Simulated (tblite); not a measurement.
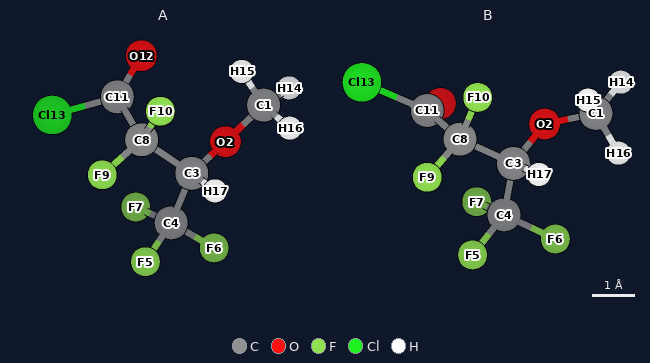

Two geometries of C5H4ClF5O2, drawn at one scale. One is the start of a relaxation, the other its converged end. Style: ball-and-stick. Shown at a tilt.

These are results of tblite 0.8.0, GFN2-xTB geometry optimisation, gas phase, not measurements. 

Which of the two is the end point?

Structure A is the relaxed one. O12 moves most after the best rigid fit: 1.63 Å. Largest moves by element: O 1.63 Å, Cl 1.28 Å, H 1.05 Å, F 0.54 Å, C 0.51 Å. Some distances before and after: C8–C11 1.463 → 1.546 Å, C4–F5 1.399 → 1.334 Å, C3–C8 1.506 → 1.563 Å, C4–F6 1.386 → 1.331 Å. Bond angles that change, for instance: O12–C11–Cl13 116.2° → 124.0°, O2–C3–H17 106.4° → 112.4°, C1–O2–C3 109.8° → 115.7°. Groups turn about C8–C11 by about 65°, O2–C3 by about 40°. After 172 geometry steps the energy has fallen by 0.820 eV.
